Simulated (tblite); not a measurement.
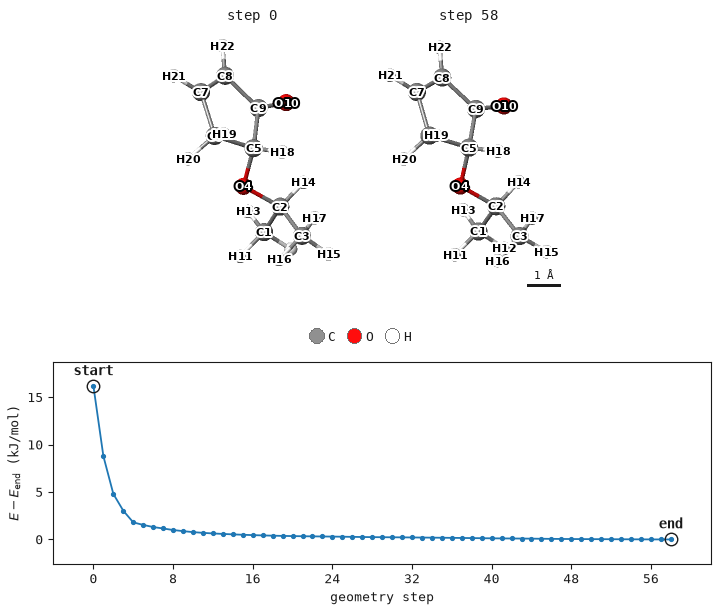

First and last geometry of a relaxation of C₈H₁₂O₂, with the history of the run. Style: ball-and-stick. Shown from a free direction.

Level of theory: GFN2-xTB geometry optimisation, gas phase in tblite. 

Question: What do the curves and the structures tell?

Answer: It converged. The largest move after the best rigid fit is that of H19, 0.13 Å. Largest moves by element: H 0.13 Å, O 0.12 Å, C 0.07 Å. Among the contacts that change: O4–C5 1.431 → 1.409 Å, C3–H16 1.107 → 1.088 Å, C1–C2 1.508 → 1.525 Å, C9–O10 1.223 → 1.207 Å. Among the angles between lasting bonds that change: C8–C9–O10 122.7° → 127.6°, C5–C9–C8 111.7° → 106.9°, C7–C8–C9 106.4° → 110.7°. After 58 geometry steps the energy has fallen by 16.2 kJ/mol.

The GFN2-xTB geometry optimisation behind this (22 atoms in its input) took 0.46 s of wall time on one thread of Arm Neoverse V1, with a peak memory of 0.18 GiB. The host was shared with other jobs, which can slow a run.
